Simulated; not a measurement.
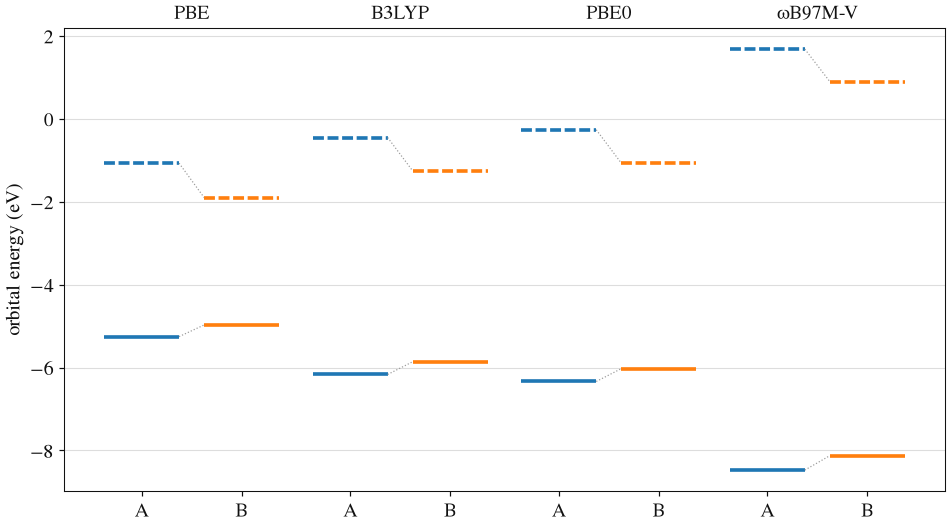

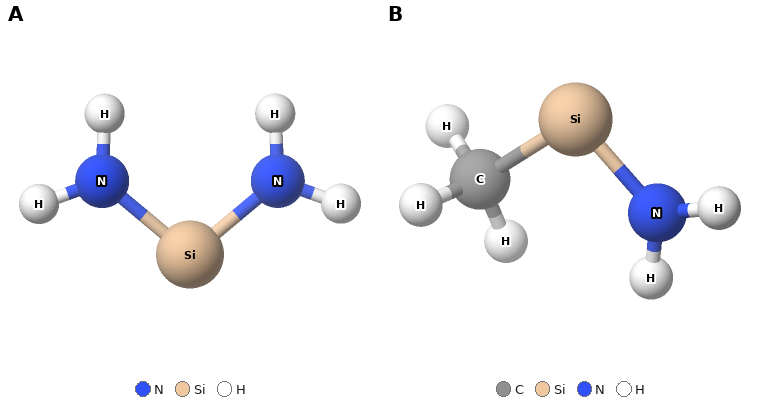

One change: A, SiN₂H₄ (SMILES N[Si]N), becomes B, CH₅NSi (SMILES C[Si]N). NH₂ on Si is replaced by CH₃. HOMO (solid) and LUMO (dashed) computed in def2-TZVPP at PBE0-D4/def2-TZVP geometries, both minima by their frequencies, gas phase. Empty levels above zero depend strongly on the basis.

Question: What does the change do to HOMO and LUMO?

Answer: PBE: the HOMO rises by 0.28 eV, the LUMO falls by 0.83 eV, and the separation goes from 4.18 to 3.07 eV. B3LYP: the HOMO rises by 0.31 eV, the LUMO falls by 0.80 eV, and the separation goes from 5.72 to 4.60 eV. PBE0: the HOMO rises by 0.31 eV, the LUMO falls by 0.80 eV, and the separation goes from 6.07 to 4.96 eV. ωB97M-V: the HOMO rises by 0.35 eV, the LUMO falls by 0.79 eV, and the separation goes from 10.16 to 9.02 eV.

Question: Do the functionals agree on the effect?

Answer: They agree on the direction for both levels; the HOMO shift lies between 0.28 and 0.35 eV and the LUMO shift between −0.83 and −0.79 eV, while the separations themselves differ by up to 6.0 eV between functionals.
